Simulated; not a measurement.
# Stretching a chain: zigzag Ti chain

Runs of a zigzag Ti chain, by PBE; each point is a run of its own.

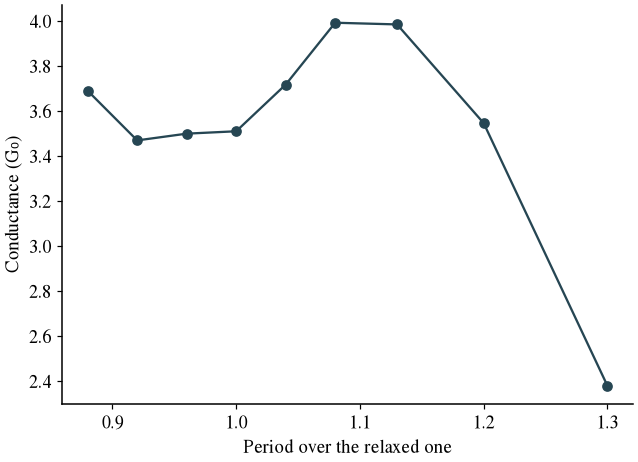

At the relaxed period the conductance is 3.51 G₀; squeezed to 0.88 of it the chain has 3.69 and drawn out to 1.30 it has 2.38. The sizes of the chain's magnetic moments add up to 0.8 μB a cell at 0.88 and 4.4 at 1.3. They change most between 1.2 and 1.3, from 0.3 to 4.4 μB, where the conductance goes from 3.55 to 2.38 G₀; runs started from other moments may change elsewhere. The atoms stay evenly spaced along the axis here, where a real chain might bend, pair up or break. The values count the open channels of a perfect chain, without contacts. Thermal smearing or an odd number of channels over both spins keeps some of them from being whole numbers.

| Period over the relaxed one | Conductance (G₀) |
| --- | --- |
| 0.88 | 3.69 |
| 0.92 | 3.47 |
| 0.96 | 3.50 |
| 1 | 3.51 |
| 1.04 | 3.72 |
| 1.08 | 3.99 |
| 1.13 | 3.98 |
| 1.2 | 3.55 |
| 1.3 | 2.38 |

Unless a measurement is named, the values are calculated.

Measured cost of this study's runs, whether or not they are used above (SCF and transmission, PBE, spin-polarised, Ti, 2 atoms, cutoff 420 eV), all on 4 threads of Arm Neoverse V1, shared host:

| k-mesh | wall time |
| --- | --- |
| 1×1×35 | 79 s |
| 1×1×34 | 77 s |
| 1×1×33 | 94 s |
| 1×1×31 | 88 s |
| 1×1×30 | 86 s |
| 1×1×29 | 63 s |
| 1×1×28 | 66 s |
| 1×1×26 | 67 s |
| 1×1×24 | 78 s |
